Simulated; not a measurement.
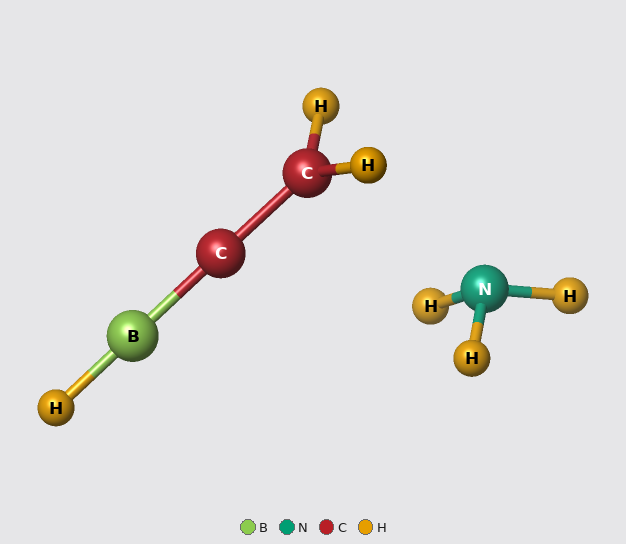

Source: calculation with the program.

The picture shows a molecular structure as a ball-and-stick model. Every bond is drawn as one stick, whatever its order.

Describe the molecule.

It has 10 atoms: 2 carbon, 6 hydrogen, 1 boron and 1 nitrogen (C2H6BN). Judged by distances it falls into 2 fragments: C2H3B, NH3. The point group is Cs. Coordination: 1 B linear; 1 N trigonal pyramidal; 1 C trigonal planar; 1 C linear.

Timing: the run behind this (10 atoms in its input) needed 27 s on 2 threads of Arm Neoverse V1. The host was shared with other jobs. The program was a development build.
